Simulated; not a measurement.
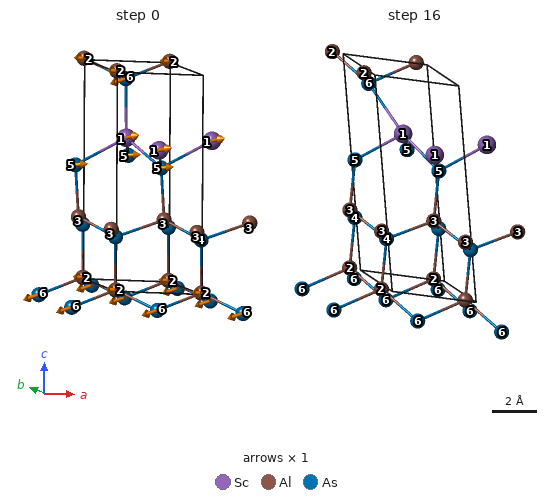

The structure of a crystal of ScAl₂As₃ (built on the MnCd2Te3-156 type type) before (left) and after (right) a relaxation, at one scale. The orange arrows give the displacements (the part carried along by the change of the cell is left out), at their true length.

The picture is a ball-and-stick view of the cell of the calculation, seen slightly off an axis.

Case: shaken.

These are results of an electronic-structure code, DFT, PBEsol, plane waves, PAW, not measurements.

Input
```yaml
crystal:
  lattice:
    - [4.0202673383, -0.0035837677, -0.0153430268]
    - [-2.0132373083, 3.4838354487, -0.0303665237]
    - [-0.038786182, -0.1110333527, 10.3351958306]
  atoms:
    - { symbol: Sc, position: [0.3714126832, 0.6893660611, 0.6669491847] }
    - { symbol: Al, position: [-0.0068348007, 0.002123732, 1.0064841054] }
    - { symbol: Al, position: [0.6876662523, 0.3482371491, 0.31590697] }
    - { symbol: As, position: [0.002265714, 0.0368801789, 0.2464652216] }
    - { symbol: As, position: [0.6234569089, 0.2800592152, 0.5561333386] }
    - { symbol: As, position: [0.3672405337, 0.7024584635, 0.9353776164] }
kpoints:
  mp_grid: { grid: [6, 6, 2] }
hamiltonian:
  xc: pbesol
scf:
  occupations: { method: fermi_dirac, width: 0.05 }
relax:
  f_tol: 0.01
  cell: {}
  max_steps: 120
```

Launched with:
```bash
dft run input.yaml --threads 2 --pin off --max-ram 2211MiB --backend cpu --events-out ev --progress --plain --runs-dir out
```

What changed between the two?

Over 13 accepted moves (16 points after the start) the energy falls by 160 meV per atom. Largest force component: 1.7 eV/Å at the start, 0.0027 eV/Å at the end. Pressure: 1.87 GPa at the start and 0.00 GPa at the end. The line search rejected the trial step at point 10 of the run, counted from 0. The SCF was repeated twice at an unchanged geometry on a basis and grid sized afresh for the cell, which shifted the energy by 0.2 meV per atom at most. The atom that moves furthest relative to the cell is As6 (0.92 Å roughly along [−3 2 −1]). By element the largest moves are As 0.92 Å, Sc 0.87 Å, Al 0.63 Å. The drawn cell changes as follows: a 4.020 → 3.957 Å (−1.6 %), b 4.024 → 3.957 Å (−1.7 %), c 10.336 → 10.127 Å (−2.0 %), α 90.9° → 78.7°, β 90.4° → 101.3°; the volume changes by −7.5 %. Near-neighbour distances that change, for instance: Sc1–As6 4.872 → 2.976 Å, Sc1–As6 (another image) 4.832 → 2.975 Å, Sc1–As5 2.382 → 2.610 Å, Sc1–As5 (another image) 2.828 → 2.610 Å. New near contacts form, among them: Sc1–As6 (4.83 → 2.97 Å), Sc1–As6 (4.87 → 2.98 Å). Bond angles that change, for instance: Sc1–As6–Al2 108.4° → 164.1°, As5–Sc1–As6 117.2° → 169.1°, As5–Sc1–As6 118.9° → 88.5°. Within 0.06 Å the space group is P1 at the start and R3m at the end; at a tighter tolerance it can be lower. The run took 2.2 min on 2 threads of Arm Neoverse V2, with other jobs on the host, peak memory 0.48 GiB.
